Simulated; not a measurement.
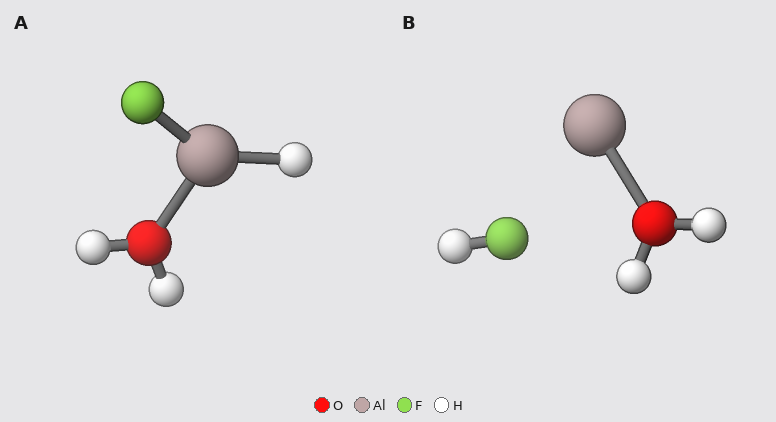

2 stationary structures of one formula. State: charge +1, singlet. Geometries: PBE0-D4/def2-TZVP. Electronic energies: RHF-CCSD(T) (frozen core)/def2-TZVPP, without zero-point energy. No frequency run is at hand to confirm each as a minimum.

> Which structure is the most stable?

A is lowest (Cs); B lies 1.536 eV above it (Cs).

Give E(B) − E(A) in eV at these levels too: PBE0-D4/def2-TZVP; PBE0-D4/def2-TZVPP; ωB97M-V/def2-TZVPP; r2SCAN-D4/def2-TZVPP; PBE-D4/def2-TZVPP; B3LYP-D4/def2-TZVPP; RHF-CCSD(T) (frozen core)/def2-TZVPP.

| level | E(B) − E(A) (eV) |
| --- | --- |
| PBE0-D4/def2-TZVP | +1.476 |
| PBE0-D4/def2-TZVPP | +1.438 |
| ωB97M-V/def2-TZVPP | +1.328 |
| r2SCAN-D4/def2-TZVPP | +1.752 |
| PBE-D4/def2-TZVPP | +1.301 |
| B3LYP-D4/def2-TZVPP | +1.400 |
| RHF-CCSD(T) (frozen core)/def2-TZVPP | +1.536 |

Timing: 14 timed runs behind this (inputs of 6 atoms) took 1.1 to 13 s of wall time each (median 2.5 s), on 2 threads of Arm Neoverse V1. The hosts were shared, and the program was a development build.
